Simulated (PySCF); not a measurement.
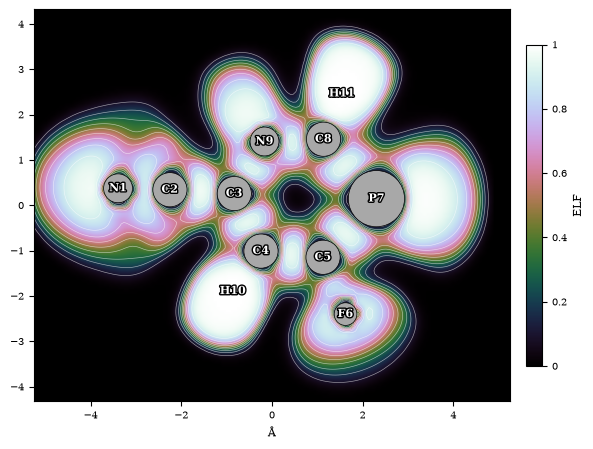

Figure. C5H2FN2P. Electron localisation function on the molecular plane. Grey discs cover the atomic cores.

Geometry: GFN2-xTB.

These are results of PySCF, B3LYP/def2-SVPD, SCF density, gas phase, not measurements.

Input

```
{"job": {"kind": "uv", "xc": "B3LYP", "basis": "def2-SVPD", "nstates": 8, "ntriplets": 3}, "charge": 0, "multiplicity": 1}
N      0.300500     3.393843    -0.225408
C      0.293730     2.250538    -0.162396
C      0.239211     0.832040    -0.078569
C     -1.006210     0.226491     0.117865
C     -1.112635    -1.142128     0.205162
F     -2.344419    -1.655198     0.394288
P      0.193722    -2.299212     0.095899
C      1.468738    -1.115710    -0.134688
N      1.392231     0.182770    -0.194484
H     -1.895006     0.835352     0.201835
H      2.475562    -1.506116    -0.245467
```

Launched as:

```sh
OMP_NUM_THREADS=1 python probes_run.py task.json out
```

What does the map show?

Answer. Atoms in the plane: N, C, F, P and H. C–N (1.15 Å): the ELF peaks at about 0.90 between the atoms (a short, multiple covalent bond). C–F (1.35 Å): the ELF peaks at about 0.85 between the atoms, as expected for a shared but strongly polarised pair. C–C (1.38 Å): the ELF peaks at about 0.95 between the atoms (a covalent bond). C–P (1.75 Å): the ELF peaks at about 0.95 between the atoms (localised, covalent bonding). C–H (1.08 Å): the ELF climbs to about 1 towards the hydrogen, as it does in any bond to H; an ordinary covalent bond to hydrogen. The ELF also peaks beside F6, P7, N1 and N9, away from the bonds: lone-pair regions.

Timing: the TDDFT B3LYP/def2-SVPD run behind this (11 atoms in its input) took 51 s (wall time) on one thread (processor not recorded).
